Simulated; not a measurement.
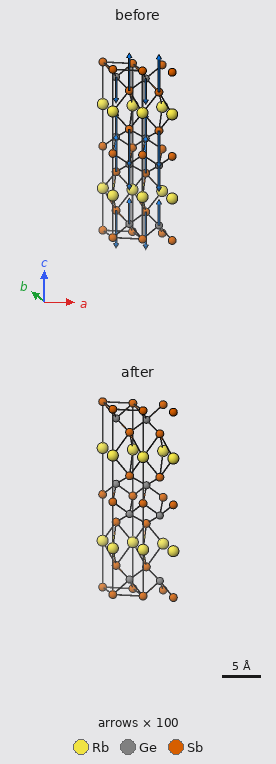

The structure of solid RbGe$_{2}$Sb$_{3}$ (built on the MAX phase (312) type) (coarse preliminary run) before (top) and after (bottom) a relaxation, at one scale. The blue arrows give the displacements (the part carried along by the change of the cell is left out), magnified 100 times.

Style: ball-and-stick. Shown: the cell of the calculation, repeated 2 × 1 × 1 with one cell outlined, slightly off an axis.

Case: MAX phase (312) type (P6_3/mmc, No. 194).

The calculation used DFT PBE, scalar-relativistic, plane waves, PAW.

Input file:
```yaml
crystal:
  lattice:
    - [3.9810576406, 0.0, 0.0]
    - [-1.9905288203, 3.4476970507, 0.0]
    - [0.0, 0.0, 22.9526776022]
  atoms:
    - { symbol: Rb, position: [0.0, 0.0, 0.25] }
    - { symbol: Rb, position: [0.0, 0.0, 0.75] }
    - { symbol: Ge, position: [0.3333333333, 0.6666666667, 0.928] }
    - { symbol: Ge, position: [0.6666666667, 0.3333333333, 0.428] }
    - { symbol: Ge, position: [0.6666666667, 0.3333333333, 0.072] }
    - { symbol: Ge, position: [0.3333333333, 0.6666666667, 0.572] }
    - { symbol: Sb, position: [0.0, 0.0, 0.5] }
    - { symbol: Sb, position: [0.0, 0.0, 0.0] }
    - { symbol: Sb, position: [0.3333333333, 0.6666666667, 0.365] }
    - { symbol: Sb, position: [0.6666666667, 0.3333333333, 0.865] }
    - { symbol: Sb, position: [0.6666666667, 0.3333333333, 0.635] }
    - { symbol: Sb, position: [0.3333333333, 0.6666666667, 0.135] }
basis:
  ecutwfc: 420
kpoints:
  mp_grid: { grid: [6, 6, 1] }
hamiltonian:
  xc: pbe
scf:
  occupations: { method: gaussian, width: 0.1 }
  lower_state_search: "off"
output:
  forces: true
  stress: true
  eigenvalues: true
relax:
  adjacent_minimum: "off"
  f_tol: 0.04
  max_steps: 70
  cell: { stress_tol: 0.4 }
```

Command:
```bash
dft run input.yaml --threads 1 --pin off --max-ram 2560MiB --backend cpu --events-out ev --progress --plain --runs-dir out
```

Summarise the run.

Answer. The largest moves relative to the cell, 0.052 Å, are those of Sb9, Sb10, Sb11 and Sb12. Sb10 goes along +c. Largest moves by element: Sb 0.052 Å, Ge 0.036 Å. Rb stays in place. Cell: a = b 3.981 → 4.059 Å (+1.9 %), c 22.953 → 25.297 Å (+10.2 %). Volume +14.5 %. Among the contacts that change: Rb1–Sb12 3.500 → 3.776 Å, Ge3–Sb8 2.831 → 2.990 Å, Ge3–Sb10 2.715 → 2.785 Å. Bond angles that change, for instance: Sb9–Rb1–Sb12 97.9° → 103.3°, Rb1–Sb12–Rb1 69.3° → 65.0°, Sb9–Rb1–Sb9 69.3° → 65.0°. The space group stays P6_3/mmc (No. 194). Over 5 accepted moves (6 points after the start) the energy falls by 99.5 meV per atom. The largest force component goes from 0.42 to 0.0015 eV/Å. Pressure: 7.53 GPa at the start and 0.04 GPa at the end. At 1 point the geometry stayed and the basis and grid were re-selected for the new cell (energy shift of 1.2 meV per atom at most each time).

Cost: a run of the PBE cell relaxation behind this (12 atoms in its input) took 3.1 min on one thread of Arm Neoverse N1, with a peak memory of 0.72 GiB. The host was shared with other jobs. The program was a development build.
